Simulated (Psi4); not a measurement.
# PbO (SMILES [O][Pb]) at CCSD/def2-TZVP (core potential)

Aim: the vertical ionisation energy of PbO at CCSD/def2-TZVP (core potential), from 2 runs. 

The calculation is run with Psi4 1.11.

2 further runs of the same task are left out: 2 set aside as unsound or not needed.

**1. Starting point**

The species is PbO (2 atoms), meant as a singlet with charge 0. As SMILES, `[O][Pb]`. Geometry: the measured bond length.

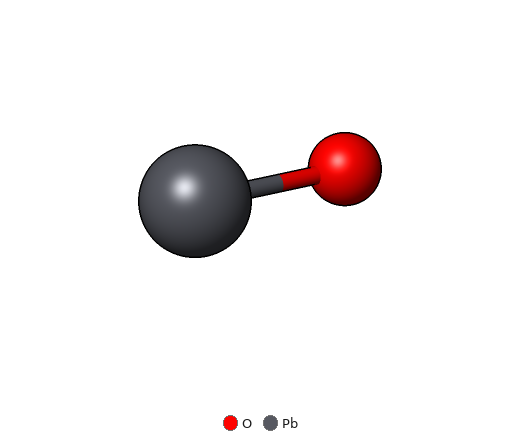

Viewed from a chosen angle; oxygen red, lead dark grey.

**2. A single-point energy at CCSD/def2-TZVP (core potential)**

run.py

```python
import psi4

psi4.set_memory('1600 MB')
psi4.set_num_threads(1)
psi4.core.set_output_file('psi4.out', False)

mol = psi4.geometry("""
0 1
O      0.000000     0.000000     0.000000
Pb     0.000000     0.000000     1.921813
units angstrom
symmetry c1
no_reorient
no_com
""")

psi4.set_options({
    'puream': True,
    'e_convergence': 1e-09,
    'd_convergence': 1e-08,
    'scf_type': 'pk',
    'num_frozen_docc': 5,
})

energy_value, wavefunction = psi4.energy("ccsd/def2-TZVP", return_wfn=True)
print('E =', round(energy_value, 9))
```

Run with:

```console
python run.py
```

psi4.out:

```text
[...]
    !!!  WARNING: ECP capability is in beta. Please check occupations closely.  !!!
[...]
  Running in c1 symmetry.
[...]
  Nuclear repulsion =   48.462149583710797
[...]
  Multiplicity = 1
[...]
  Nalpha       = 15
  Nbeta        = 15
[...]
    Number of basis functions: 81
[...]
 WARNING: Atomic UHF is not converging! Try casting from a smaller basis or call Rob at CCMST.
   -------------------------
[...]
   @RHF iter   1:  -266.33626510879935   -1.75724e+00   1.05100e-02 ADIIS/DIIS
[...]
   @RHF iter  15:  -266.68062428254518   -2.34195e-11   5.84855e-09 DIIS
[...]
    Orbital Energies [Eh]
    ---------------------
    Doubly Occupied:
       1A    -20.484040     2A     -6.198076     3A     -3.886552
       4A     -3.886552     5A     -3.871873     6A     -1.203620
       7A     -1.110890     8A     -1.110890     9A     -1.097169
      10A     -1.097169    11A     -1.040769    12A     -0.591899
      13A     -0.379396    14A     -0.379396    15A     -0.366094
[...]
  @RHF Final Energy:  -266.68062428254518
   => Energetics <=
    Nuclear Repulsion Energy =             48.4621495837107972
    One-Electron Energy =                -536.8767778497599465
    Two-Electron Energy =                 221.7340039835039534
    Total Energy =                       -266.6806242825451818
[...]
 Multipole Moments:
 ------------------------------------------------------------------------------------
     Multipole            Electronic (a.u.)      Nuclear  (a.u.)        Total (a.u.)
 ------------------------------------------------------------------------------------
 L = 1.  Multiply by 2.5417464519 to convert [e a0] to [Debye]
 Dipole X            :         -0.0000007            0.0000000           -0.0000007
 Dipole Y            :          0.0000002            0.0000000            0.0000002
 Dipole Z            :        -77.5615444           79.8974052            2.3358607
 Magnitude           :                                                    2.3358607
[...]
      * MP2 total energy                      = -267.345766037967792
[...]
      * CCSD total energy                     = -267.294171766073532
```

On the terminal:

```text
E = -267.294171766
```

Wall time 87 s (1 thread of Intel Xeon at 2.50GHz (Skylake/Cascade Lake), shared host); peak memory 0.47 GiB.

**3. The doublet cation at the same level**

opb.xyz

```xyz
2
OPb
O      0.000000     0.000000     0.000000
Pb     0.000000     0.000000     1.921813
```

opb_ase.py

```python
import numpy as np
from ase.calculators.psi4 import Psi4
from ase.io import read

atoms = read('opb.xyz')
calc = Psi4(atoms=atoms, method='ccsd', basis='def2-TZVP', memory='1600MB', num_threads=1, charge=1, multiplicity=2, label='opb', reference='uhf')
calc.psi4.set_options({'puream': True, 'e_convergence': 1e-09, 'd_convergence': 1e-08, 'scf_type': 'pk', 'num_frozen_docc': 5, 'maxiter': 100})
atoms.calc = calc

print(f'energy: {atoms.get_potential_energy():.6f} eV')
```

Run with:

```console
python opb_ase.py
```

opb.dat:

```text
[...]
    !!!  WARNING: ECP capability is in beta. Please check occupations closely.  !!!
[...]
  Running in c1 symmetry.
[...]
  Nuclear repulsion =   48.462149583710804
[...]
  Multiplicity = 2
[...]
  Nalpha       = 15
  Nbeta        = 14
[...]
    Number of basis functions: 81
[...]
 WARNING: Atomic UHF is not converging! Try casting from a smaller basis or call Rob at CCMST.
   -------------------------
[...]
   @UHF iter   1:  -265.99716684611030   -1.37938e+00   9.54649e-03 DIIS/ADIIS
[...]
   @UHF iter  21:  -266.41330488376735    3.63798e-12   5.76017e-09 DIIS
[...]
   @S^2 Observed:                7.821837238E-01
[...]
    Orbital Energies [Eh]
    ---------------------
    Alpha Occupied:
       1A    -20.806906     2A     -6.486080     3A     -4.170905
       4A     -4.170905     5A     -4.168339     6A     -1.563579
       7A     -1.391436     8A     -1.391436     9A     -1.388674
      10A     -1.388674    11A     -1.360135    12A     -0.921831
      13A     -0.732930    14A     -0.732930    15A     -0.725147
    Alpha Virtual:
      16A     -0.217436    17A     -0.217436    18A     -0.116870
      19A     -0.002696    20A     -0.002696    21A      0.028564
      22A      0.069985    23A      0.069985    24A      0.102223
      25A      0.116867    26A      0.116867    27A      0.145470
[...]
  @UHF Final Energy:  -266.41330488376735
   => Energetics <=
    Nuclear Repulsion Energy =             48.4621495837108043
    One-Electron Energy =                -528.1281771170868069
    Two-Electron Energy =                 213.2527226496086712
    Total Energy =                       -266.4133048837672959
  UHF NO Occupations:
  HONO-2 :   13  A 1.9964344
  HONO-1 :   14  A 1.9924112
[...]
 Multipole Moments:
 ------------------------------------------------------------------------------------
     Multipole            Electronic (a.u.)      Nuclear  (a.u.)        Total (a.u.)
 ------------------------------------------------------------------------------------
 L = 1.  Multiply by 2.5417464519 to convert [e a0] to [Debye]
 Dipole X            :          0.0000001            0.0000000            0.0000001
 Dipole Y            :          0.0000000            0.0000000            0.0000000
 Dipole Z            :         22.7119540          -21.2728729            1.4390811
 Magnitude           :                                                    1.4390811
[...]
      * MP2 total energy                      = -266.973856170527199
[...]
      * CCSD total energy                     = -266.957767864640289
```

The script printed:

```text
energy: -7264.290874 eV
```

Run time: 2.4 min. Hardware: 1 thread of Intel Xeon at 2.50GHz (Skylake/Cascade Lake), shared host; peak memory 0.54 GiB.

**4. Outcome**

At CCSD/def2-TZVP (core potential), 5 core orbitals frozen:

| quantity | value |
| --- | --- |
| singlet PbO: total energy | -267.29417 Eh |
| singlet PbO: HOMO energy (Hartree–Fock orbitals) | -9.96 eV |
| singlet PbO: LUMO energy (Hartree–Fock orbitals) | 0.24 eV |
| singlet PbO: HOMO–LUMO gap (Hartree–Fock orbitals) | 10.21 eV |
| singlet PbO: correlation energy (5 core orbitals frozen) | -613.5 mEh |
| singlet PbO: T1 diagnostic | 0.037 |
| doublet cation: total energy | -266.95777 Eh |
| doublet cation: HOMO energy (Hartree–Fock orbitals) (highest over α and β) | -18.33 eV |
| doublet cation: LUMO energy (Hartree–Fock orbitals) (lowest over α and β) | -5.92 eV |
| doublet cation: correlation energy (5 core orbitals frozen) | -544.5 mEh |
| doublet cation: ⟨S²⟩ of the reference determinant | 0.782 |
| doublet cation: T1 diagnostic | 0.043 |
| vertical ionisation energy (to the doublet cation) | 9.154 eV |

Removing an electron at fixed nuclei costs 9.15 eV (883 kJ/mol). The T1 diagnostic (singlet PbO) of 0.037 is above the customary mark for such species, so a single reference may not serve.
